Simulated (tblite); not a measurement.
Run report: C$_{3}$H$_{7}$BrSi$_{2}$, geometry relaxation

System: C$_{3}$H$_{7}$BrSi$_{2}$, SMILES C#C[C@H]([SiH3])[SiH2]Br.
Method: GFN2-xTB geometry optimisation, gas phase (tblite 0.8.0).

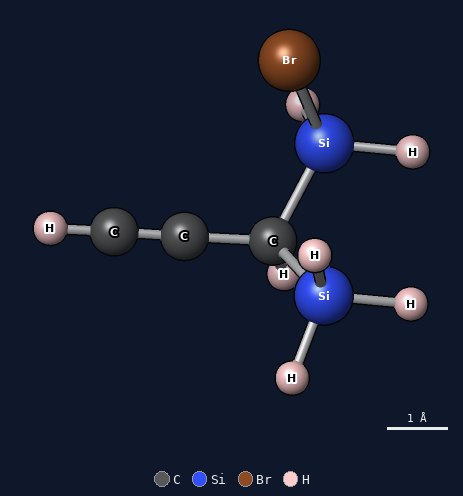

*The structure as given in the input (ball-and-stick view, seen at a tilt).*

The input
```
{"job": {"xc": "GFN2-xTB", "basis": "xTB", "kind": "relax"}, "charge": 0, "multiplicity": 1}
C     -1.050100     2.444000    -0.526500
C     -0.655600     1.321200    -0.542800
C     -0.142400    -0.076800    -0.554300
Si    -1.018800    -1.210100     0.626000
Si     1.661500    -0.256800    -0.163400
Br     2.246100     0.820900     1.676900
H     -1.418800     3.453500    -0.519400
H     -0.310000    -0.464500    -1.562800
H     -0.836100    -0.810100     2.052000
H     -2.479900    -1.246200     0.350800
H     -0.535600    -2.615700     0.475900
H      2.078000    -1.680600    -0.056200
H      2.457300     0.321600    -1.273900
```

The first line tells a small driver script what to run in tblite; the rest is the geometry in Å.

Machine: 1 CPU thread, shared host.

Command:
```bash
OMP_NUM_THREADS=1 python <driver script> task.json out
```

Log
```
step      E/eV     max force
  0    -476.10926    2.249
  1    -476.14704    4.924
  2    -476.27007    0.770
  3    -476.28440    0.330
  4    -476.30110    0.506
  5    -476.32325    0.702
  6    -476.33745    0.448
  7    -476.34340    0.192
  8    -476.34617    0.202
  9    -476.34905    0.193
 10    -476.35164    0.193
 11    -476.35383    0.141
 12    -476.35595    0.139
 13    -476.35826    0.190
 14    -476.36068    0.180
 15    -476.36334    0.140
 16    -476.36627    0.162
 17    -476.36905    0.142
 18    -476.37120    0.141
 19    -476.37277    0.114
 20    -476.37426    0.126
 21    -476.37617    0.146
 22    -476.37853    0.201
 23    -476.38070    0.163
 24    -476.38219    0.096
 25    -476.38313    0.091
 26    -476.38383    0.112
 27    -476.38439    0.090
 28    -476.38475    0.041
 29    -476.38498    0.037
 30    -476.38498    0.037
 31    -476.38508    0.040
 32    -476.38524    0.193
 33    -476.38546    0.050
 34    -476.38555    0.038
 35    -476.38576    0.035
 36    -476.38588    0.037
 37    -476.38601    0.033
 38    -476.38608    0.027
 39    -476.38614    0.017
 40    -476.38619    0.022
 41    -476.38623    0.021
 42    -476.38628    0.022
 43    -476.38635    0.023
 44    -476.38641    0.021
 45    -476.38648    0.024
 46    -476.38654    0.027
 47    -476.38661    0.027
 48    -476.38671    0.033
 49    -476.38684    0.030
 50    -476.38698    0.033
 51    -476.38710    0.025
 52    -476.38723    0.038
 53    -476.38739    0.049
 54    -476.38762    0.058
 55    -476.38785    0.055
 56    -476.38802    0.041
 57    -476.38813    0.029
 58    -476.38821    0.034
 59    -476.38830    0.039
 60    -476.38841    0.030
 61    -476.38850    0.022
 62    -476.38854    0.013
 63    -476.38856    0.012
 64    -476.38859    0.015
 65    -476.38863    0.028
 66    -476.38871    0.039
 67    -476.38882    0.037
 68    -476.38890    0.019
 69    -476.38895    0.021
 70    -476.38899    0.021
 71    -476.38904    0.025
 72    -476.38912    0.028
 73    -476.38920    0.021
 74    -476.38925    0.017
 75    -476.38927    0.013
 76    -476.38929    0.011
 77    -476.38932    0.014
 78    -476.38935    0.017
 79    -476.38938    0.013
 80    -476.38940    0.012
 81    -476.38941    0.009
 82    -476.38943    0.010
 83    -476.38944    0.011
 84    -476.38946    0.009
 85    -476.38947    0.008
 86    -476.38947    0.009
 87    -476.38948    0.009
 88    -476.38949    0.011
 89    -476.38951    0.011
 90    -476.38951    0.007
 91    -476.38952    0.005
 92    -476.38952    0.005
 93    -476.38953    0.009
 94    -476.38954    0.013
 95    -476.38955    0.012
 96    -476.38956    0.009
 97    -476.38957    0.015
 98    -476.38957    0.017
 99    -476.38957    0.006
100    -476.38958    0.011
101    -476.38959    0.019
102    -476.38959    0.014
103    -476.38960    0.005
104    -476.38960    0.003
```

Trajectory as extended XYZ (Å, eV, eV/Å), 12 frames, from step=0 to step=104
```
13
Properties=species:S:1:pos:R:3:forces:R:3 step=0 energy=-476.10926
C    -1.0501    2.4440   -0.5265   -0.5220   1.4920   0.0330
C    -0.6556    1.3212   -0.5428    0.8290  -2.0890   0.0950
C    -0.1424   -0.0768   -0.5543   -0.8380   1.6660  -0.6490
Si   -1.0188   -1.2101    0.6260   -1.4280  -1.0680   1.3480
Si    1.6615   -0.2568   -0.1634    1.5240  -0.1230  -0.6220
Br    2.2461    0.8209    1.6769   -0.0630  -0.0960  -0.0760
H    -1.4188    3.4535   -0.5194    0.3220  -0.8690  -0.0080
H    -0.3100   -0.4645   -1.5628    0.0550   0.0420  -0.0780
H    -0.8361   -0.8101    2.0520    0.0290  -0.0560  -0.5280
H    -2.4799   -1.2462    0.3508    0.4140   0.1090   0.0030
H    -0.5356   -2.6157    0.4759   -0.0060   0.4890  -0.0490
H     2.0780   -1.6806   -0.0562   -0.1900   0.5160   0.1540
H     2.4573    0.3216   -1.2739   -0.1260  -0.0140   0.3770
13
Properties=species:S:1:pos:R:3:forces:R:3 step=9 energy=-476.34905
C    -1.0284    2.3965   -0.5181   -0.0520   0.1830   0.0300
C    -0.6295    1.2678   -0.5098   -0.0060  -0.0270   0.0080
C    -0.1592   -0.0883   -0.5444    0.0860  -0.1360   0.0840
Si   -1.1101   -1.2346    0.6760    0.0510   0.0310  -0.0220
Si    1.7130   -0.2295   -0.2392   -0.0160   0.0000  -0.0270
Br    2.2375    0.7955    1.6490    0.0140   0.0560   0.0270
H    -1.3873    3.3842   -0.5168    0.0530  -0.0860   0.0240
H    -0.3254   -0.4576   -1.5588   -0.0690  -0.1240  -0.0980
H    -0.8352   -0.7973    2.0448   -0.0890   0.0090  -0.0450
H    -2.5321   -1.2279    0.3391    0.0330   0.0370   0.0310
H    -0.5296   -2.5682    0.4618   -0.0750   0.0020   0.0070
H     2.0644   -1.6252   -0.0165    0.0650  -0.0060  -0.0330
H     2.5174    0.3851   -1.2847    0.0050   0.0620   0.0140
13
Properties=species:S:1:pos:R:3:forces:R:3 step=18 energy=-476.37120
C    -0.9976    2.3588   -0.4849   -0.0380   0.1340  -0.0190
C    -0.6174    1.2248   -0.5334   -0.0100  -0.0070   0.0570
C    -0.1499   -0.1328   -0.5578    0.0830  -0.0950   0.0530
Si   -1.1216   -1.2356    0.6806   -0.0280   0.0290   0.0180
Si    1.7296   -0.2146   -0.2627    0.0010  -0.0030  -0.0100
Br    2.2311    0.8294    1.6279   -0.0360   0.0040   0.0250
H    -1.3449    3.3484   -0.4734    0.0230  -0.0140   0.0230
H    -0.3551   -0.5303   -1.5551    0.0730  -0.0650  -0.1020
H    -0.9135   -0.7629    2.0445    0.0580  -0.0140   0.0190
H    -2.5395   -1.1708    0.3482   -0.0660   0.0030  -0.0550
H    -0.6021   -2.5923    0.4706   -0.0160   0.0080   0.0540
H     2.1483   -1.5958   -0.0536    0.0220   0.0260  -0.0380
H     2.5282    0.4743   -1.2686   -0.0640  -0.0070  -0.0250
13
Properties=species:S:1:pos:R:3:forces:R:3 step=28 energy=-476.38475
C    -0.9666    2.3268   -0.4725   -0.0010   0.0180   0.0140
C    -0.6102    1.1854   -0.5407    0.0200   0.0040   0.0010
C    -0.1381   -0.1739   -0.5611    0.0100  -0.0400   0.0020
Si   -1.1545   -1.2253    0.6843   -0.0010  -0.0310   0.0200
Si    1.7400   -0.2004   -0.2707    0.0160   0.0020  -0.0060
Br    2.1908    0.8495    1.6275   -0.0050  -0.0170   0.0270
H    -1.2975    3.3194   -0.4211   -0.0100   0.0290  -0.0170
H    -0.3113   -0.5888   -1.5595   -0.0210   0.0020  -0.0310
H    -0.9279   -0.7475    2.0444    0.0100   0.0210  -0.0050
H    -2.5654   -1.1219    0.3175    0.0080   0.0100  -0.0090
H    -0.6794   -2.6040    0.5317    0.0030  -0.0170   0.0050
H     2.2386   -1.5599   -0.1121   -0.0040   0.0050   0.0130
H     2.4771    0.5411   -1.2853   -0.0240   0.0140  -0.0140
13
Properties=species:S:1:pos:R:3:forces:R:3 step=37 energy=-476.38601
C    -0.9631    2.3263   -0.4681    0.0120  -0.0280  -0.0110
C    -0.6043    1.1852   -0.5383   -0.0160   0.0010   0.0030
C    -0.1380   -0.1779   -0.5630   -0.0150  -0.0060  -0.0070
Si   -1.1512   -1.2305    0.6858   -0.0080  -0.0040  -0.0030
Si    1.7395   -0.1993   -0.2726    0.0080   0.0000   0.0090
Br    2.1860    0.8379    1.6355   -0.0060  -0.0130   0.0010
H    -1.2953    3.3194   -0.4281    0.0010   0.0170   0.0000
H    -0.3181   -0.5867   -1.5641    0.0030   0.0090   0.0140
H    -0.9237   -0.7378    2.0414    0.0060  -0.0050  -0.0160
H    -2.5611   -1.1174    0.3137    0.0200  -0.0070   0.0040
H    -0.6811   -2.6137    0.5376   -0.0070   0.0300   0.0110
H     2.2420   -1.5560   -0.1078    0.0060  -0.0040  -0.0060
H     2.4639    0.5508   -1.2898   -0.0050   0.0100   0.0010
13
Properties=species:S:1:pos:R:3:forces:R:3 step=47 energy=-476.38661
C    -0.9592    2.3271   -0.4762   -0.0010   0.0070   0.0050
C    -0.6089    1.1830   -0.5363    0.0130   0.0090  -0.0190
C    -0.1406   -0.1793   -0.5648   -0.0030  -0.0120   0.0240
Si   -1.1511   -1.2298    0.6869    0.0030  -0.0020   0.0060
Si    1.7375   -0.2004   -0.2719   -0.0140   0.0050  -0.0030
Br    2.1780    0.8178    1.6472   -0.0010  -0.0050   0.0020
H    -1.2875    3.3222   -0.4344    0.0040  -0.0120  -0.0030
H    -0.3197   -0.5851   -1.5663   -0.0030  -0.0050  -0.0030
H    -0.9132   -0.7301    2.0385   -0.0160  -0.0040  -0.0170
H    -2.5607   -1.1226    0.3127    0.0160  -0.0030   0.0150
H    -0.6783   -2.6121    0.5497   -0.0030   0.0110   0.0010
H     2.2486   -1.5556   -0.1176   -0.0030   0.0050  -0.0140
H     2.4510    0.5653   -1.2852    0.0090   0.0060   0.0070
13
Properties=species:S:1:pos:R:3:forces:R:3 step=56 energy=-476.38802
C    -0.9459    2.3288   -0.4919    0.0020  -0.0020  -0.0080
C    -0.6073    1.1813   -0.5546   -0.0120  -0.0010   0.0070
C    -0.1475   -0.1838   -0.5693    0.0080  -0.0200   0.0190
Si   -1.1485   -1.2269    0.6954   -0.0120  -0.0100   0.0220
Si    1.7300   -0.1947   -0.2742    0.0120   0.0080   0.0020
Br    2.1561    0.7563    1.6850   -0.0010  -0.0250  -0.0330
H    -1.2634    3.3274   -0.4583   -0.0040   0.0010  -0.0020
H    -0.3283   -0.6018   -1.5653    0.0050   0.0070  -0.0090
H    -0.9160   -0.7064    2.0384   -0.0070   0.0040   0.0090
H    -2.5618   -1.1429    0.3328    0.0050   0.0070  -0.0100
H    -0.6657   -2.6075    0.5795    0.0050   0.0120  -0.0080
H     2.2581   -1.5493   -0.1809   -0.0060   0.0110   0.0050
H     2.4358    0.6199   -1.2542    0.0060   0.0070   0.0070
13
Properties=species:S:1:pos:R:3:forces:R:3 step=66 energy=-476.38871
C    -0.9416    2.3270   -0.5034   -0.0090   0.0210   0.0030
C    -0.6098    1.1771   -0.5542   -0.0060   0.0110  -0.0110
C    -0.1495   -0.1872   -0.5667    0.0190  -0.0150   0.0310
Si   -1.1490   -1.2251    0.7042   -0.0040  -0.0010   0.0170
Si    1.7293   -0.1908   -0.2802    0.0160  -0.0040   0.0020
Br    2.1547    0.7199    1.6966    0.0050  -0.0070  -0.0060
H    -1.2575    3.3263   -0.4725   -0.0040  -0.0030  -0.0030
H    -0.3327   -0.6077   -1.5607   -0.0020   0.0000  -0.0190
H    -0.9268   -0.6953    2.0465   -0.0040  -0.0070  -0.0160
H    -2.5605   -1.1449    0.3325    0.0070   0.0000  -0.0050
H    -0.6565   -2.6024    0.5899   -0.0040   0.0070   0.0050
H     2.2615   -1.5451   -0.2092   -0.0010   0.0080  -0.0060
H     2.4341    0.6486   -1.2405   -0.0110  -0.0080   0.0070
13
Properties=species:S:1:pos:R:3:forces:R:3 step=75 energy=-476.38927
C    -0.9453    2.3284   -0.5153   -0.0030   0.0000  -0.0040
C    -0.6105    1.1787   -0.5564    0.0070   0.0010   0.0110
C    -0.1477   -0.1857   -0.5571    0.0040  -0.0050   0.0020
Si   -1.1502   -1.2208    0.7141   -0.0010   0.0030  -0.0010
Si    1.7326   -0.1907   -0.2820    0.0000   0.0040   0.0010
Br    2.1704    0.6678    1.7148    0.0050  -0.0030   0.0020
H    -1.2639    3.3272   -0.4975   -0.0040  -0.0050   0.0010
H    -0.3333   -0.6112   -1.5493    0.0030  -0.0010  -0.0090
H    -0.9468   -0.6859    2.0564    0.0000   0.0050  -0.0080
H    -2.5557   -1.1462    0.3198   -0.0030  -0.0070   0.0050
H    -0.6499   -2.5961    0.6141   -0.0040   0.0040   0.0010
H     2.2729   -1.5432   -0.2541   -0.0070   0.0040   0.0000
H     2.4230    0.6782   -1.2252    0.0020  -0.0020  -0.0010
13
Properties=species:S:1:pos:R:3:forces:R:3 step=85 energy=-476.38947
C    -0.9491    2.3271   -0.5195   -0.0030   0.0050   0.0020
C    -0.6084    1.1790   -0.5538   -0.0020   0.0010   0.0020
C    -0.1451   -0.1851   -0.5545    0.0000  -0.0020  -0.0010
Si   -1.1521   -1.2185    0.7148    0.0030   0.0020   0.0010
Si    1.7356   -0.1894   -0.2815   -0.0050  -0.0030  -0.0020
Br    2.1826    0.6496    1.7215    0.0010  -0.0010  -0.0010
H    -1.2718    3.3244   -0.5036   -0.0020   0.0020   0.0010
H    -0.3289   -0.6082   -1.5482    0.0000  -0.0070  -0.0040
H    -0.9534   -0.6755    2.0545    0.0010   0.0030  -0.0040
H    -2.5580   -1.1519    0.3194    0.0040   0.0010  -0.0010
H    -0.6512   -2.5938    0.6222    0.0020   0.0020   0.0010
H     2.2726   -1.5432   -0.2673    0.0010  -0.0010   0.0010
H     2.4229    0.6858   -1.2216    0.0010  -0.0020   0.0050
13
Properties=species:S:1:pos:R:3:forces:R:3 step=94 energy=-476.38954
C    -0.9523    2.3263   -0.5216   -0.0030   0.0110   0.0020
C    -0.6098    1.1789   -0.5560    0.0010  -0.0010  -0.0010
C    -0.1455   -0.1848   -0.5559    0.0070  -0.0070   0.0080
Si   -1.1515   -1.2159    0.7160    0.0020   0.0030   0.0040
Si    1.7352   -0.1904   -0.2817   -0.0040   0.0000  -0.0060
Br    2.1868    0.6320    1.7268   -0.0020   0.0010   0.0050
H    -1.2757    3.3236   -0.5061   -0.0020  -0.0010   0.0010
H    -0.3294   -0.6102   -1.5484    0.0000  -0.0030  -0.0090
H    -0.9551   -0.6636    2.0524   -0.0010  -0.0020  -0.0040
H    -2.5568   -1.1544    0.3181    0.0020   0.0000   0.0000
H    -0.6469   -2.5903    0.6302    0.0010   0.0030   0.0020
H     2.2731   -1.5438   -0.2789   -0.0010  -0.0040   0.0010
H     2.4235    0.6931   -1.2127    0.0010   0.0000  -0.0030
13
Properties=species:S:1:pos:R:3:forces:R:3 step=104 energy=-476.38960
C    -0.9572    2.3256   -0.5192    0.0000   0.0020   0.0000
C    -0.6093    1.1798   -0.5578    0.0000  -0.0020   0.0020
C    -0.1436   -0.1836   -0.5581    0.0000   0.0000   0.0000
Si   -1.1500   -1.2125    0.7155    0.0020   0.0000   0.0000
Si    1.7366   -0.1923   -0.2830   -0.0010   0.0000   0.0000
Br    2.1868    0.6269    1.7275   -0.0010   0.0010   0.0000
H    -1.2843    3.3216   -0.5008    0.0010  -0.0010  -0.0010
H    -0.3274   -0.6100   -1.5506   -0.0010   0.0020   0.0000
H    -0.9564   -0.6569    2.0505   -0.0010   0.0010   0.0000
H    -2.5546   -1.1535    0.3150    0.0010  -0.0010   0.0000
H    -0.6428   -2.5862    0.6353    0.0000  -0.0010   0.0000
H     2.2689   -1.5481   -0.2792    0.0020   0.0000  -0.0010
H     2.4288    0.6897   -1.2128    0.0000  -0.0020   0.0000
```

Results in brief

| quantity | value |
| --- | --- |
| outcome | converged |
| total energy | −476.3896 eV |
| wall time | 0.7 s |
| peak memory | 0.2 GiB |

Hardware used: one thread of Arm Neoverse V1. The machine was shared with other jobs.
